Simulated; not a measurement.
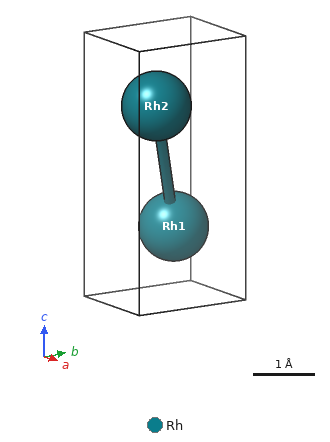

Figure 1. The structure as given in the input (ball-and-stick view of the cell of the calculation, seen slightly off an axis; atoms are numbered from 1 in the order of the input).

# Run report: Rh, geometry relaxation

Rh (P6₃/mmc, 2 atoms in the cell), computed with DFT, PBE, PAW with the program's default frozen-core files, scalar-relativistic, no spin polarisation.

The structure was built on a prototype by a generator; it need not be a known phase. It belongs to a series of runs on one base structure; here: hcp relaxed, PAW files. Figures and captions count atoms from 1; the log counts them from 0 in places.

**Input**
```yaml
crystal:
  lattice:
    - [2.7157318845, 0.0, 0.0]
    - [-1.3578659422, 2.3518928018, 0.0]
    - [0.0, 0.0, 4.3994856529]
  atoms:
    - { symbol: Rh, position: [0.3333333333, 0.6666666667, 0.25] }
    - { symbol: Rh, position: [0.6666666667, 0.3333333333, 0.75] }
kpoints:
  mp_grid: { grid: [17, 17, 10] }
scf:
  occupations: { method: fermi_dirac, width: 0.05 }
hamiltonian:
  xc: pbe
  pseudopotentials: { kind: paw }
output:
  forces: true
  stress: true
relax:
  f_tol: 0.005
  max_steps: 40
  cell: {}
```

Hardware: 1 thread of Arm Neoverse V1, 24 GiB of memory available, shared host.

Run as:
```bash
dft run input.yaml --threads 1 --pin off --max-ram 3072MiB --backend cpu --events-out ev --progress --plain --runs-dir out
```

**Log**
```
Engine: dft, aarch64-unknown-linux-gnu
Pseudopotentials: kind: paw
Pseudopotential: Rh, paw, valence charge 17, recommended cutoff 420 eV (normal), Rh.paw
Functional definition: PBE
  parameter kappa = 0.804
  parameter beta = 0.06672455060314922
  exchange = pbe_x(kappa = kappa, mu = beta*pi^2/3)
  correlation = pbe_c(beta = beta)
Crystal: 2 atoms, lattice volume = 28.100 Å³
Basis set: ecut = 420 eV, 549 PW (Γ), exchange–correlation on 40×40×60 points (8 copies of the dense FFT grid, shifted against one another)
Bands: 21, of which v1, the nominal top of the filled ones, is band 17 counted from 1 (16 counted from 0)
Symmetry: 24 space group operations
Space group: P63/mmc (ITA 194), of the structure as read, at distance tolerance 3.0e-5 Å
k-points: 198 of 2890
Non-local potential: Rh, projectors of the file, l = 0: 3, l = 1: 2, l = 2: 2, l = 3: 1
PAW form: soft (Blöchl's): semilocal exchange-correlation on the pseudo side does not see the compensation charge
PAW one-centre angular grid: Rh, 590 points (default); XC on 64 Gauss nodes
Initial density: superposition of atomic densities (neutral atoms: chi_scale 0, normalization atom), corrected by the library's trained network
Initial wavefunctions: pseudopotential atomic-orbital guess
Functional: x = pbe(κ = 0.804, μ = 0.2195149727645171), c = pbe(β = 0.06672455060314922)
SCF iter   1: F=—  HF=-12805.709692 eV  |F-HF|=—  |Δ(HF+E_count)|=         —  Δρ=7.53e-3  dr2=2.58e-3  ethr=1.77e-3  ⟨swp⟩=4.9  Hψ=16460  notcnv=0
preconditioner: auto → none  [metal: Δε(μ)=0.005 eV  Ē_g=7.382 eV  σ=0.050 eV  W_gap=0.02  n_scr=8 (ndim 8)  ℏωp=29.7 eV  f_vac=0.000  D(μ)=3.41/eV (n_scr^D=42)  sad-step TF]
SCF iter   2: F=—  HF=-12805.712187 eV  |F-HF|=—  |Δ(HF+E_count)|=   2.49e-3  Δρ=4.17e-3  dr2=8.66e-4  ethr=7.59e-6  ⟨swp⟩=2.0  Hψ=7440  notcnv=0
SCF iter   3: F=—  HF=-12805.712827 eV  |F-HF|=—  |Δ(HF+E_count)|=   6.40e-4  Δρ=5.28e-4  dr2=5.94e-5  ethr=2.55e-6  ⟨swp⟩=2.0  Hψ=5653  notcnv=0
SCF iter   4: F=—  HF=-12805.712831 eV  |F-HF|=—  |Δ(HF+E_count)|=   3.92e-6  Δρ=1.75e-4  dr2=1.82e-6  ethr=1.75e-7  ⟨swp⟩=2.1  Hψ=6087  notcnv=0
SCF iter   5: F=—  HF=-12805.712832 eV  |F-HF|=—  |Δ(HF+E_count)|=   1.33e-6  Δρ=3.66e-5  dr2=2.73e-7  ethr=5.36e-9  ⟨swp⟩=2.0  Hψ=5940  notcnv=0
SCF iter   6: F=-12805.712832 eV  HF=-12805.712832 eV  |F-HF|=2.27e-8  |Δ(HF+E_count)|=   5.80e-8  Δρ=1.17e-5  dr2=3.14e-8  ethr=2.94e-10  ⟨swp⟩=4.0  Hψ=13543  notcnv=0
SCF 1 converged in 6 iterations: F = -12805.712832 eV  dr2 = 3.14e-8
  greatest PAW one-centre occupation: 1.000 electrons in one spin orbital (limit 2), on the Rh atom at site 1 (counted from 0), in its partial waves of l = 0
relax step   1: F+E_penalty+E_count = -12805.71283221 eV  Δ(F+E_penalty+E_count) = +0.000e0 eV  max|allowed force component| = 1.850e-17 eV/Å  Δτ_max = 0.0000 Å  P = +0.943 GPa  Ω = 28.100 Å³  (6 SCF iters, dr2 threshold 1.00e-7 eV, accepted)
Crystal: 2 atoms, lattice volume = 28.301 Å³
Initial density: handed on by an earlier stage of this run
Initial wavefunctions: those handed on with the density
iter 1 solved again at ethr=9.74e-7 eV; its pass at ethr=3.10e-3 eV (dr2=3.31e-4 eV) is discarded
SCF iter   1: F=—  HF=-12805.713200 eV  |F-HF|=—  |Δ(HF+E_count)|=         —  Δρ=1.44e-3  dr2=2.17e-4  ethr=9.74e-7  ⟨swp⟩=2.5  Hψ=21633  notcnv=0
preconditioner: auto → none  [metal: Δε(μ)=0.006 eV  Ē_g=7.335 eV  σ=0.050 eV  W_gap=0.03  n_scr=8 (ndim 8)  ℏωp=29.6 eV  f_vac=0.000  D(μ)=3.41/eV (n_scr^D=42)]
SCF iter   2: F=—  HF=-12805.713152 eV  |F-HF|=—  |Δ(HF+E_count)|=   4.80e-5  Δρ=4.65e-4  dr2=1.32e-5  ethr=6.38e-7  ⟨swp⟩=2.3  Hψ=6581  notcnv=0
SCF iter   3: F=—  HF=-12805.713169 eV  |F-HF|=—  |Δ(HF+E_count)|=   1.64e-5  Δρ=1.51e-4  dr2=1.70e-6  ethr=3.89e-8  ⟨swp⟩=1.7  Hψ=5443  notcnv=0
iter 4 did not close the SCF: its close was put off for the readings that it lacked (scf_convergence_deferred on its scf_iter line)
SCF iter   4: F=-12805.713169 eV  HF=-12805.713169 eV  |F-HF|=5.41e-9  |Δ(HF+E_count)|=   1.30e-7  Δρ=1.59e-5  dr2=2.43e-8  ethr=5.01e-9  ⟨swp⟩=2.6  Hψ=6418  notcnv=0
iter 5 did not close the SCF: its close was put off for the readings that it lacked (scf_convergence_deferred on its scf_iter line)
SCF iter   5: F=-12805.713169 eV  HF=-12805.713169 eV  |F-HF|=5.02e-10  |Δ(HF+E_count)|=   2.68e-9  Δρ=4.01e-6  dr2=9.23e-10  ethr=7.15e-11  ⟨swp⟩=2.7  Hψ=7915  notcnv=0
SCF iter   6: F=-12805.713169 eV  HF=-12805.713169 eV  |F-HF|=1.82e-11  |Δ(HF+E_count)|=  6.08e-10  Δρ=5.07e-7  dr2=3.82e-11  ethr=2.71e-12  ⟨swp⟩=1.0  Hψ=10339  notcnv=0
SCF 2 converged in 6 iterations: F = -12805.713169 eV  dr2 = 3.82e-11
relax step   2: F+E_penalty+E_count = -12805.71316873 eV  Δ(F+E_penalty+E_count) = -3.365e-4 eV  max|allowed force component| = 1.156e-17 eV/Å  Δτ_max = 0.0000 Å  P = -0.853 GPa  Ω = 28.301 Å³  energy of the carried Pulay correction = -1.335e-4 eV  (6 SCF iters, dr2 threshold 2.00e-7 eV, accepted)
Crystal: 2 atoms, lattice volume = 28.213 Å³
iter 1 solved again at ethr=6.65e-8 eV; its pass at ethr=3.10e-3 eV (dr2=2.26e-5 eV) is discarded
SCF iter   1: F=—  HF=-12805.713467 eV  |F-HF|=—  |Δ(HF+E_count)|=         —  Δρ=3.09e-4  dr2=2.43e-5  ethr=6.65e-8  ⟨swp⟩=2.0  Hψ=20846  notcnv=0
preconditioner: auto → none  [metal: Δε(μ)=0.007 eV  Ē_g=7.361 eV  σ=0.050 eV  W_gap=0.04  n_scr=8 (ndim 8)  ℏωp=29.7 eV  f_vac=0.000  D(μ)=3.40/eV (n_scr^D=42)]
SCF iter   2: F=—  HF=-12805.713477 eV  |F-HF|=—  |Δ(HF+E_count)|=   1.03e-5  Δρ=1.05e-4  dr2=1.17e-6  ethr=6.65e-8  ⟨swp⟩=2.0  Hψ=5837  notcnv=0
iter 3 did not close the SCF: its close was put off for the readings that it lacked (scf_convergence_deferred on its scf_iter line)
SCF iter   3: F=-12805.713477 eV  HF=-12805.713477 eV  |F-HF|=3.75e-9  |Δ(HF+E_count)|=   4.20e-8  Δρ=3.84e-5  dr2=1.79e-7  ethr=3.44e-9  ⟨swp⟩=1.0  Hψ=4158  notcnv=0
iter 4 did not close the SCF: its close was put off for the readings that it lacked (scf_convergence_deferred on its scf_iter line)
SCF iter   4: F=-12805.713477 eV  HF=-12805.713477 eV  |F-HF|=1.67e-10  |Δ(HF+E_count)|=   2.07e-8  Δρ=2.65e-6  dr2=4.88e-10  ethr=5.26e-10  ⟨swp⟩=2.0  Hψ=6610  notcnv=0
iter 5 did not close the SCF: its close was put off for the readings that it lacked (scf_convergence_deferred on its scf_iter line)
SCF iter   5: F=-12805.713477 eV  HF=-12805.713477 eV  |F-HF|=1.46e-11  |Δ(HF+E_count)|=  4.07e-10  Δρ=6.94e-7  dr2=3.58e-11  ethr=1.43e-12  ⟨swp⟩=2.1  Hψ=6799  notcnv=0
SCF iter   6: F=-12805.713477 eV  HF=-12805.713477 eV  |F-HF|=1.82e-12  |Δ(HF+E_count)|=  5.46e-12  Δρ=1.38e-7  dr2=2.52e-12  ethr=1.00e-12  ⟨swp⟩=1.0  Hψ=9108  notcnv=0
SCF 3 converged in 6 iterations: F = -12805.713477 eV  dr2 = 2.52e-12
relax step   3: F+E_penalty+E_count = -12805.71347721 eV  Δ(F+E_penalty+E_count) = -3.085e-4 eV  max|allowed force component| = 1.503e-17 eV/Å  Δτ_max = 0.0000 Å  P = -0.073 GPa  Ω = 28.213 Å³  energy of the carried Pulay correction = -7.523e-5 eV  (6 SCF iters, dr2 threshold 2.00e-7 eV, accepted)
Crystal: 2 atoms, lattice volume = 28.206 Å³
iter 1 solved again at ethr=3.94e-9 eV; its pass at ethr=3.10e-3 eV (dr2=1.34e-6 eV) is discarded
SCF iter   1: F=—  HF=-12805.713472 eV  |F-HF|=—  |Δ(HF+E_count)|=         —  Δρ=9.31e-5  dr2=6.10e-7  ethr=3.94e-9  ⟨swp⟩=2.3  Hψ=20778  notcnv=0
preconditioner: auto → none  [metal: Δε(μ)=0.007 eV  Ē_g=7.363 eV  σ=0.050 eV  W_gap=0.03  n_scr=8 (ndim 8)  ℏωp=29.7 eV  f_vac=0.000  D(μ)=3.40/eV (n_scr^D=42)]
iter 2 did not close the SCF: its close was put off for the readings that it lacked (scf_convergence_deferred on its scf_iter line)
SCF iter   2: F=-12805.713487 eV  HF=-12805.713487 eV  |F-HF|=4.77e-10  |Δ(HF+E_count)|=   1.51e-5  Δρ=2.89e-5  dr2=4.29e-8  ethr=1.80e-9  ⟨swp⟩=2.2  Hψ=7503  notcnv=0
iter 3 did not close the SCF: its close was put off for the readings that it lacked (scf_convergence_deferred on its scf_iter line)
SCF iter   3: F=-12805.713487 eV  HF=-12805.713487 eV  |F-HF|=3.98e-10  |Δ(HF+E_count)|=  8.84e-10  Δρ=8.30e-6  dr2=3.76e-9  ethr=1.26e-10  ⟨swp⟩=1.0  Hψ=4158  notcnv=0
iter 4 did not close the SCF: its close was put off for the readings that it lacked (scf_convergence_deferred on its scf_iter line)
SCF iter   4: F=-12805.713487 eV  HF=-12805.713487 eV  |F-HF|=2.00e-11  |Δ(HF+E_count)|=  6.88e-10  Δρ=7.25e-7  dr2=6.37e-11  ethr=1.10e-11  ⟨swp⟩=2.0  Hψ=7540  notcnv=0
iter 5 did not close the SCF: its close was put off for the readings that it lacked (scf_convergence_deferred on its scf_iter line)
SCF iter   5: F=-12805.713487 eV  HF=-12805.713487 eV  |F-HF|=0.00e0  |Δ(HF+E_count)|=  3.64e-12  Δρ=2.05e-7  dr2=2.95e-12  ethr=1.00e-12  ⟨swp⟩=1.0  Hψ=4166  notcnv=0
SCF iter   6: F=-12805.713487 eV  HF=-12805.713487 eV  |F-HF|=3.64e-12  |Δ(HF+E_count)|=  1.82e-12  Δρ=2.23e-8  dr2=4.92e-14  ethr=1.00e-12  ⟨swp⟩=1.0  Hψ=9108  notcnv=0
SCF 4 converged in 6 iterations: F = -12805.713487 eV  dr2 = 4.92e-14
relax step   4: F+E_penalty+E_count = -12805.71348742 eV  Δ(F+E_penalty+E_count) = -1.021e-5 eV  max|allowed force component| = 9.252e-18 eV/Å  Δτ_max = 0.0000 Å  P = -0.002 GPa  Ω = 28.206 Å³  energy of the carried Pulay correction = -7.009e-5 eV  (6 SCF iters, dr2 threshold 5.85e-8 eV, accepted)
Initial wavefunctions: pseudopotential atomic-orbital guess (no wavefunctions were taken with the density)
iter 1 solved again at ethr=2.12e-8 eV; its pass at ethr=3.10e-3 eV (dr2=7.19e-6 eV) is discarded
SCF iter   1: F=—  HF=-12805.713540 eV  |F-HF|=—  |Δ(HF+E_count)|=         —  Δρ=9.25e-5  dr2=5.78e-8  ethr=2.12e-8  ⟨swp⟩=3.4  Hψ=28912  notcnv=0
SCF iter   2: F=—  HF=-12805.713560 eV  |F-HF|=—  |Δ(HF+E_count)|=   1.98e-5  Δρ=4.60e-5  dr2=1.32e-8  ethr=1.70e-10  ⟨swp⟩=2.0  Hψ=6315  notcnv=0
SCF iter   3: F=—  HF=-12805.713561 eV  |F-HF|=—  |Δ(HF+E_count)|=   1.43e-6  Δρ=3.30e-6  dr2=5.36e-10  ethr=3.89e-11  ⟨swp⟩=1.0  Hψ=4160  notcnv=0
iter 4 did not close the SCF: its close was put off for the readings that it lacked (scf_convergence_deferred on its scf_iter line)
SCF iter   4: F=-12805.713561 eV  HF=-12805.713561 eV  |F-HF|=5.82e-11  |Δ(HF+E_count)|=   5.66e-9  Δρ=3.73e-7  dr2=5.60e-12  ethr=1.58e-12  ⟨swp⟩=2.6  Hψ=7296  notcnv=0
iter 5 did not close the SCF: its close was put off for the readings that it lacked (scf_convergence_deferred on its scf_iter line)
SCF iter   5: F=-12805.713561 eV  HF=-12805.713561 eV  |F-HF|=1.82e-12  |Δ(HF+E_count)|=  5.82e-11  Δρ=6.76e-8  dr2=3.08e-13  ethr=1.00e-12  ⟨swp⟩=1.0  Hψ=4158  notcnv=0
iter 6 did not close the SCF: its close was put off for the readings that it lacked (scf_convergence_deferred on its scf_iter line)
SCF iter   6: F=-12805.713561 eV  HF=-12805.713561 eV  |F-HF|=0.00e0  |Δ(HF+E_count)|=  3.64e-12  Δρ=6.17e-9  dr2=3.94e-15  ethr=1.00e-12  ⟨swp⟩=1.0  Hψ=4158  notcnv=0
iter 7 did not close the SCF: its close was put off for the readings that it lacked (scf_convergence_deferred on its scf_iter line)
SCF iter   7: F=-12805.713561 eV  HF=-12805.713561 eV  |F-HF|=3.64e-12  |Δ(HF+E_count)|=    0.00e0  Δρ=1.45e-9  dr2=2.44e-16  ethr=1.00e-12  ⟨swp⟩=1.0  Hψ=4158  notcnv=0
SCF iter   8: F=-12805.713561 eV  HF=-12805.713561 eV  |F-HF|=0.00e0  |Δ(HF+E_count)|=    0.00e0  Δρ=2.13e-10  dr2=3.09e-18  ethr=1.00e-12  ⟨swp⟩=1.9  Hψ=11303  notcnv=0
SCF 5 converged in 8 iterations: F = -12805.713561 eV  dr2 = 3.09e-18
relax step   5: F+E_penalty+E_count = -12805.71356108 eV  Δ(F+E_penalty+E_count) = -7.366e-5 eV  max|allowed force component| = 2.082e-17 eV/Å  Δτ_max = 0.0000 Å  P = -0.003 GPa  Ω = 28.206 Å³  stress off target by 2.29e-2 GPa  SCF on the basis re-selected at this cell (its energy is not comparable with the rows above)  (8 SCF iters)
```

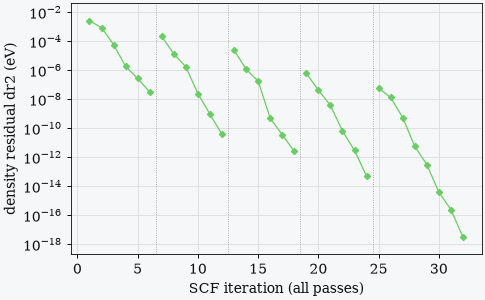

Figure 2. Convergence of the self-consistent field: density residual dr2 against the SCF iteration. The dotted lines part the SCF passes of the relaxation: geometry steps, rejected trials and re-solves on a re-selected basis. The 5 passes take 6 to 8 iterations each, 32 in all.

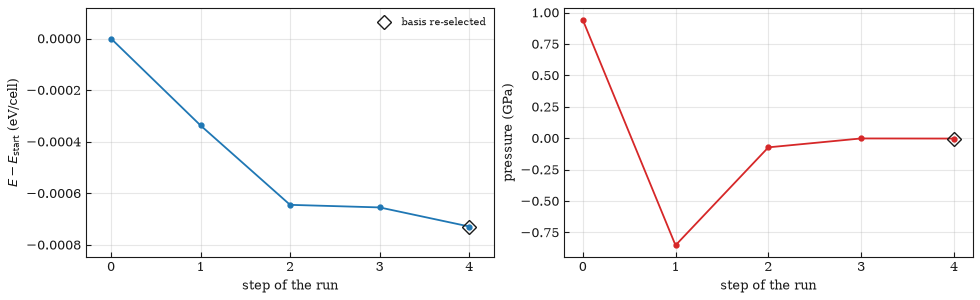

Figure 3. Progress of the relaxation, step by step (the first geometry is step 0 here and step 1 in the log). The atoms keep their places relative to the cell (all moves are under 0.005 Å). Cell: a = b 2.716 → 2.724 Å (+0.3 %), c 4.399 → 4.389 Å (−0.2 %). Volume +0.4 %. Among the contacts that change: Rh1–Rh1 2.716 → 2.724 Å. The space group stays P6_3/mmc (No. 194). After 3 geometry steps the energy has fallen by 0.7 meV per cell of the calculation. All forces vanish by symmetry, so only the cell relaxes. Pressure: 0.94 GPa at the start and 0.00 GPa at the end. A last SCF at the same geometry on a re-selected plane-wave basis shifts the energy by −0.1 meV per cell of the calculation. (Atoms are counted from 1 in the order of the input.)

```
basis re-selected at this cell: Δ(F+E_penalty+E_count) = -7.366e-5 eV, ΔP = -0.001 GPa vs the last step (what re-selecting the basis moved, of the pressure what is left beyond the Pulay correction that the steps carried, after the strain that the cell walked since its last selection, with what the two solves' SCF thresholds leave and, on support functions, any second-order correction that the steps lacked; it is no measure of the basis error at this ecutwfc). This SCF's stress stands 2.29e-2 GPa from its target on what of the cell is left free (relax.cell.stress_tol is 5.00e-2 GPa) and its largest allowed force component is 2.08e-17 eV/Å (relax.f_tol is 5.00e-3 eV/Å): within both
SCF converged after 8 iterations
Free energy (F): -12805.713561 eV
Harris-Foulkes:  -12805.713561 eV  (|F-HF|=0.00e0)
Internal energy: -12805.685041 eV  (E = F + TS)
E sigma→0 (E₀):  -12805.699301 eV
Entropy (-TS):   -0.028520 eV (-14.260 meV/atom)
Fermi energy:    21.773305 eV
--- Per-component energies (eV) ---
  E_band       = -191.060097
  E_kinetic    = 1145.630548
  E_local      = -3190.417856  (includes V_loc(G=0)·N_el)
  E_nonlocal   = 709.298137
  E_hartree    = 1121.597985
  E_xc         = -443.420496
  E_vxc        = -556.624611  (∫ρ·V_xc dr)
  E_paw        = -7173.795984  (= ΣΔE_a)
  E_vpaw       = -542.144013  (= ΣTr[D̂ρ^β])
  E_aug_tail   = 0.001729  (compensation charges beyond the density's cutoff)
  E_ewald      = -4974.579103
  E_smearing   = -0.028520  (= −TS)
  E_closure    = 0.000000  (closes the sum)
  Σ components = -12805.713561   (vs F -12805.713561, Δ=0.00e0)
--- Forces (eV/Å), atoms counted from 1 ---
  atom   1  Rh     0.00000000     0.00000000     0.00000000
  atom   2  Rh    -0.00000000    -0.00000000     0.00000000
  max |Σ_I F_I| component: 4.63e-18 eV/Å
--- Stress (GPa, compression-positive) ---
        0.006876       0.000000       0.000000
        0.000000       0.006876       0.000000
        0.000000       0.000000      -0.022949
  P = ⅓ Tr σ = -0.0031 GPa (-0.031 kbar)
--- Relaxed structure (4 steps of the walk, 4 accepted, 1 SCFs on fresh bases) ---
  F+E_penalty+E_count = -12805.71356108 eV   max|allowed force component| = 2.082e-17 eV/Å   (the final SCF, on the basis selected at the relaxed cell)
  cell:  # Å, volume = 28.2057 Å³
    - [2.724032456117241, -2.895582001589337e-11, 0.0]
    - [-1.3620162280335442, 2.3590813077453276, 0.0]
    - [0.0, 0.0, 4.389163238170875]
  atoms:
    - { symbol: Rh, position: [0.3333333333333334, 0.6666666666666667, 0.25] }
    - { symbol: Rh, position: [0.6666666666666669, 0.33333333333333337, 0.7499999999999999] }
```

**Trajectory as extended XYZ (Å, eV, eV/Å), 5 frames, from step=1 to step=5**
```
2
Lattice="2.7157 0.0000 0.0000 -1.3579 2.3519 0.0000 0.0000 0.0000 4.3995" Properties=species:S:1:pos:R:3:forces:R:3 step=1 energy=-12805.71283 pressure_GPa=0.94
Rh    0.0000    1.5679    1.0999    0.0000   0.0000   0.0000
Rh    1.3579    0.7840    3.2996    0.0000   0.0000   0.0000
2
Lattice="2.7271 0.0000 0.0000 -1.3636 2.3618 0.0000 0.0000 0.0000 4.3940" Properties=species:S:1:pos:R:3:forces:R:3 step=2 energy=-12805.71317 pressure_GPa=-0.85
Rh    0.0000    1.5745    1.0985    0.0000   0.0000   0.0000
Rh    1.3636    0.7873    3.2955    0.0000   0.0000   0.0000
2
Lattice="2.7239 0.0000 0.0000 -1.3620 2.3590 0.0000 0.0000 0.0000 4.3906" Properties=species:S:1:pos:R:3:forces:R:3 step=3 energy=-12805.71348 pressure_GPa=-0.07
Rh    0.0000    1.5727    1.0977    0.0000   0.0000   0.0000
Rh    1.3620    0.7863    3.2930    0.0000   0.0000   0.0000
2
Lattice="2.7240 0.0000 0.0000 -1.3620 2.3591 0.0000 0.0000 0.0000 4.3892" Properties=species:S:1:pos:R:3:forces:R:3 step=4 energy=-12805.71349 pressure_GPa=-0.00
Rh    0.0000    1.5727    1.0973    0.0000   0.0000   0.0000
Rh    1.3620    0.7864    3.2919    0.0000   0.0000   0.0000
2
Lattice="2.7240 0.0000 0.0000 -1.3620 2.3591 0.0000 0.0000 0.0000 4.3892" Properties=species:S:1:pos:R:3:forces:R:3 step=5 energy=-12805.71356 pressure_GPa=-0.00
Rh    0.0000    1.5727    1.0973    0.0000   0.0000   0.0000
Rh    1.3620    0.7864    3.2919    0.0000   0.0000   0.0000
```

**Summary**

```csv
quantity,value
outcome,converged
space group (tolerance 0.01 Å),P6₃/mmc (194)
electrons treated,34
free energy,−12805.7136 eV
Fermi energy,21.773 eV
pressure,0.00 GPa
final volume,28.21 Å³
largest force (length of the vector) at the end,under 0.001 eV/Å
final cell,"a = 2.724 Å, b = 2.724 Å, c = 4.389 Å, α = 90.00°, β = 90.00°, γ = 120.00°"
wall time,25 s
peak memory,0.37 GiB
```
